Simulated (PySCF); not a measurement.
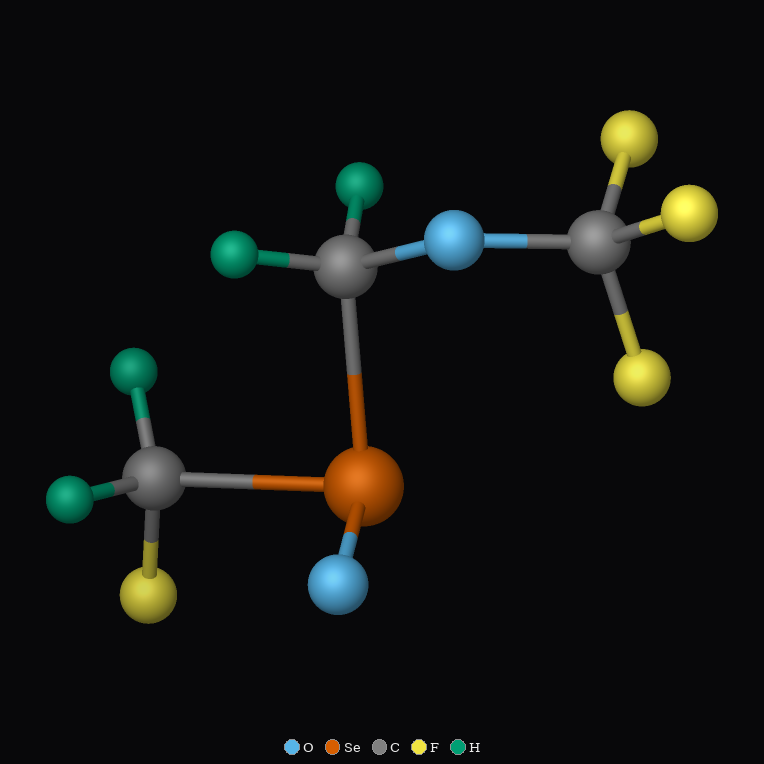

Ball-and-stick drawing of a structure.

The geometry was computed by an optimisation with GFN2-xTB. No frequency run is at hand to confirm it as a minimum.

Description:

The molecule is C₃H₄F₄O₂Se. As SMILES it reads `O=[Se@@](CF)COC(F)(F)F`. It has no ring. Among its groups: ether, C–F bond. The point group is C1. Coordination: 1 Se trigonal pyramidal; 3 C tetrahedral; 1 O bent.

More results for the same structure follow; atom numbers are the same in all pictures, views and colours differ.

### Electronic properties

No frequency run is at hand to confirm it as a minimum. Level of theory: PBE0/pcSseg-1, gas phase (PySCF 2.14.0).

Computed properties:

- dipole moment: 4.60 D
- HOMO energy (Kohn–Sham orbital): −7.32 eV
- LUMO energy (Kohn–Sham orbital): −0.65 eV
- HOMO–LUMO gap: 6.66 eV

### Bond orders

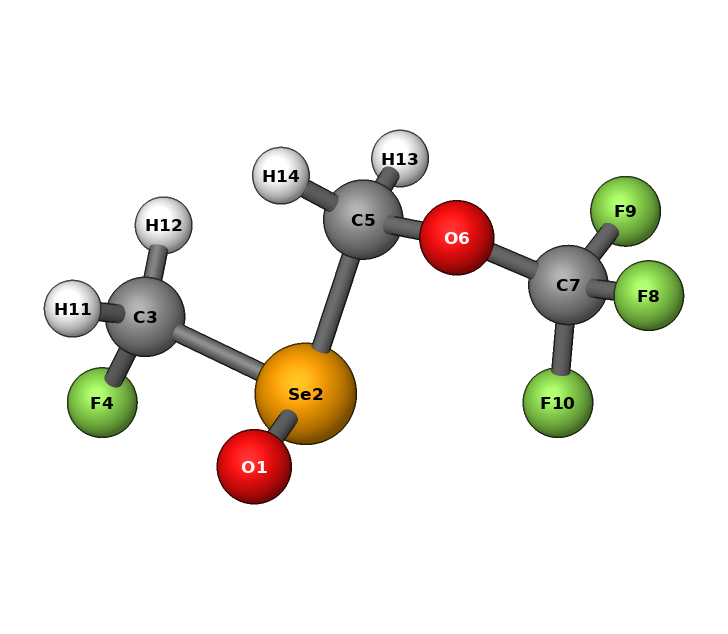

Every bond is drawn as one stick. No frequency run is at hand to confirm it as a minimum. Level of theory: PBE0/pcSseg-1 (PySCF 2.14.0).

**Which bond has the highest Mayer bond order?**

O1–Se2, 1.58, at a length of 1.583 Å.

List the Mayer bond orders of O1–Se2, Se2–C3, Se2–C5, C3–F4, C3–H11, C3–H12, C5–O6, C5–H13, C5–H14, O6–C7, C7–F8, C7–F9, C7–F10.

```
  bond  Mayer order  length (Å)
O1–Se2         1.58       1.583
Se2–C3         0.88       2.010
Se2–C5         0.86       2.033
 C3–F4         0.90       1.355
C3–H11         0.93       1.095
C3–H12         0.93       1.093
 C5–O6         0.87       1.413
C5–H13         0.92       1.093
C5–H14         0.94       1.092
 O6–C7         1.11       1.322
 C7–F8         1.08       1.317
 C7–F9         1.00       1.345
C7–F10         0.97       1.352
```

### Quadrupole coupling

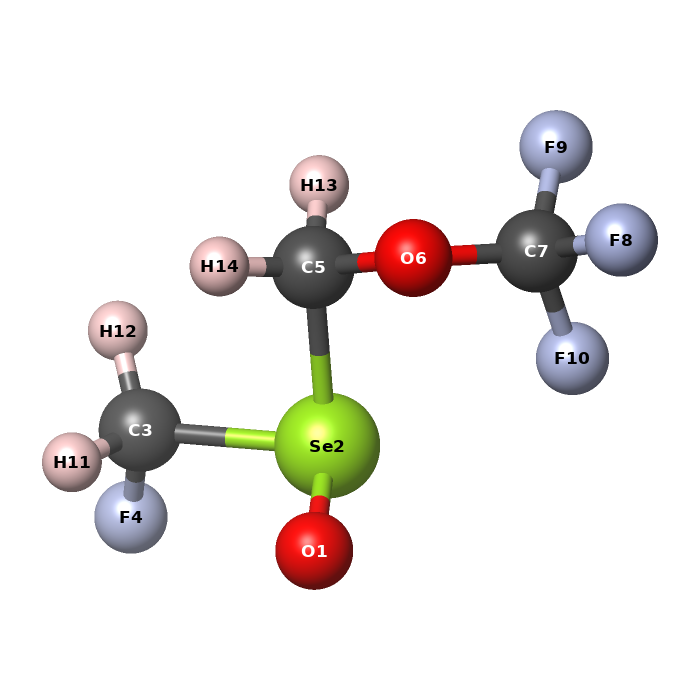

No frequency run is at hand to confirm it as a minimum. Electric field gradients from the ground-state density, PBE0/pcSseg-1 (PySCF 2.14.0), non-relativistic apart from any core potentials.

Give the largest field-gradient component, the quadrupole coupling constant and the asymmetry for 17O at O1 (Q = −25.6 mb), 17O at O6 (Q = −25.6 mb), 2H at H11 (Q = 2.86 mb), 2H at H12 (Q = 2.86 mb).

| atom | V_zz (a.u.) | e²qQ/h (MHz) | η |
| --- | --- | --- | --- |
| O1 | 1.802 | −10.84 | 0.37 |
| O6 | 1.923 | −11.57 | 0.85 |
| H11 | 0.284 | 0.191 | 0.09 |
| H12 | 0.292 | 0.197 | 0.07 |

The geometry is semi-empirical. Around Se such bond lengths and angles can be off by a tenth of an ångström or more and by several degrees, and values that hang on the shape move with them.

The PBE0/pcSseg-1 NMR shielding run behind this (14 atoms in its input) took 43 s on one thread (processor not recorded).
